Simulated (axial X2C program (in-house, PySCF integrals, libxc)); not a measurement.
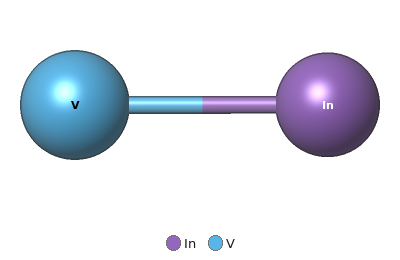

The molecule at the reference distance of 2.841 Å.

**InV: relativistic diatomic calculation**

InV, single determinant with Ω = 4. Computed at this level: TPSS, two-component X2C with atomic mean-field Coulomb and Gaunt terms, In dyall-cv3z, V dyall-cv3z (cores contracted) (axial X2C program (in-house, PySCF integrals, libxc)).

## Input file
```
{"zs": [49, 23], "q": 0, "bas": ["dyall-cv3z", "dyall-cv3z"], "levels": ["PBE0", "HF", "TPSS"], "cc": true, "r0": 2.76, "thr": -1.0, "nmax": 90, "npts": 10, "nst": 2, "ntry": 6}
```

The line is the task of a batch: nuclear charges, charge, bases, the levels to run, a first guess of the distance and further settings. This report covers TPSS with spin-orbit coupling. The log is that of the reference distance 2.841 Å.

Launched within a batch (the task file carries these settings):
```bash
python <driver script> task.json out
```

## Output
```
two-component X2C + atomic mean field  TPSS
basis functions 245  fitting functions 1290  grid points 5805
iter        total energy     max residual
   1      -6827.341086126     1.98e-01
   2      -6827.343498367     1.28e-01
   3      -6827.345008665     3.99e-02
   4      -6827.345157651     2.64e-02
   5      -6827.345379648     8.94e-03
   6      -6827.345398332     1.20e-03
   7      -6827.345405903     1.47e-03
   8      -6827.345408849     3.45e-04
   9      -6827.345409449     6.80e-05
  10      -6827.345409584     2.01e-04
  11      -6827.345409621     6.62e-05
  12      -6827.345409635     5.31e-05
  13      -6827.345409637     2.32e-05
  14      -6827.345409638     4.25e-06
converged
one-electron -9809.60889130  Coulomb 2982.50048099  exact exchange 0.00000000  xc functional -206.65598068  nuclear repulsion 209.91999884  atomic mean-field constant -3.50101749
```

## The points of the curve

| R (Å) | E (hartree) | dipole (D; origin at the first atom, positive when the second is positive) | highest filled (eV) | lowest empty (eV) |
| --- | --- | --- | --- | --- |
| 2.671 | −6827.343573 | 0.81 | −3.46 | −4.08 |
| 2.756 | −6827.345093 | 0.76 | −3.46 | −3.99 |
| 2.841 | −6827.345410 | 0.68 | −3.45 | −3.90 |
| 2.940 | −6827.344665 | 0.56 | −3.44 | −3.81 |
| 3.040 | −6827.343069 | 0.41 | −3.43 | −3.72 |

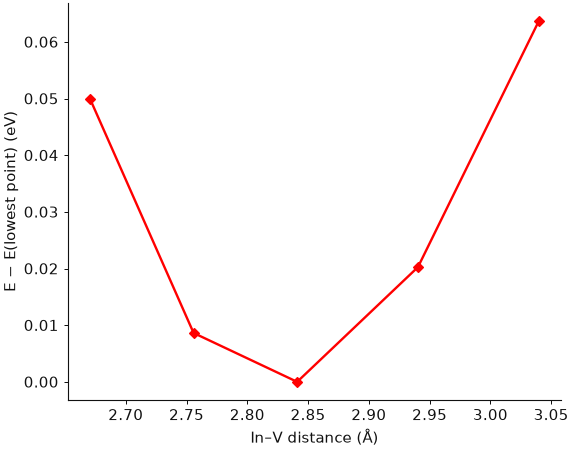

Energy at 5 bond lengths, for one set of occupations held fixed; the line joins the points. A polynomial of degree 3 through 5 points gives rₑ = 2.825 Å, ωₑ = 164.9 cm⁻¹ and Bₑ = 0.05986 cm⁻¹. The minimum lies 1.19 eV below In + V, each computed as one determinant at the same level.

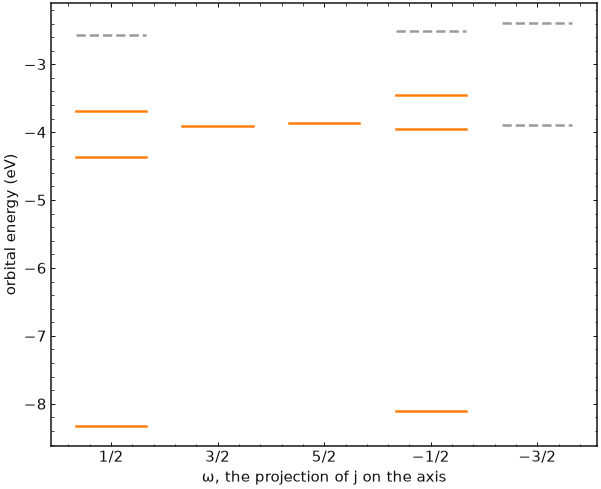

Orbital energies near the frontier at 2.84 Å, filled (solid) and empty (dashed). The highest filled spinor (−1/2; 58 % In p, 34 % V s) lies at −3.45 eV, the lowest empty one (−3/2; 100 % V d) at −3.90 eV.

## Key numbers

```
                 quantity                                                                 value
                  outcome                                                             converged
           bond length rₑ                                                               2.825 Å
                       ωₑ                                                            164.9 cm⁻¹
    energy at the minimum                                                   −6827.34543 hartree
depth below the fragments                                                               1.19 eV
                 hardware  1 thread of Arm Neoverse V2, 24 GiB of memory available, shared host
                wall time                                                                  14 s
              peak memory                                                              0.64 GiB
```

## Remarks

To bear in mind: 5 of the 10 points asked for were kept; at every distance an empty level lies below a filled one, since the occupations are held fixed.
